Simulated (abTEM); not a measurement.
# High-resolution microscope picture of HCl along [110]

HCl, cubic, space group Fm3̄m (No. 225), a = 4.527 Å. Simulated picture (abTEM, multislice) for a parallel beam of 200 keV electrons through 13 Å of crystal, with a spherical aberration of −15 µm and a 35 mrad aperture. Underfocus counts as positive. On the right, the intensity at the marked columns in five pictures at separate settings of the focus.

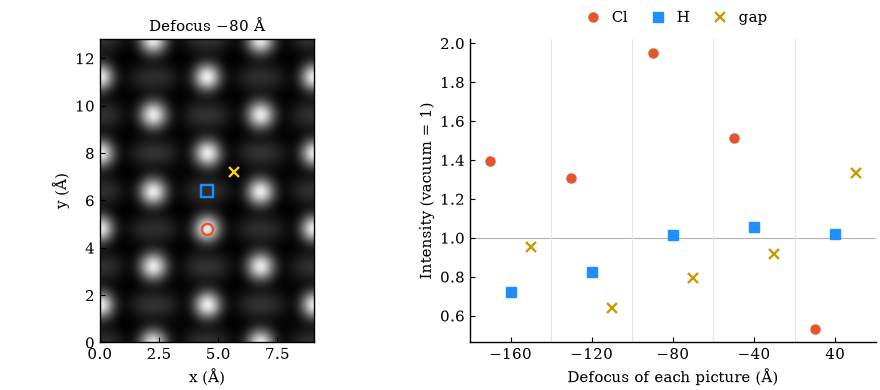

The Cl column is dark at a defocus of 40 Å (0.53 of the vacuum level) and bright at −80 Å (1.95). Whether atoms look dark or bright is a matter of focus, which is why such pictures are read beside a simulation. In the picture shown, the darkest of these places is the gap between the columns (0.80) and the brightest the Cl column (1.95). The structure is taken as given: this run doesn't tell whether it is the form that the compound takes at room conditions.

Measured cost: 4.4 s on 1 thread of Arm Neoverse V1, shared host (abTEM, HRTEM image, HCl).
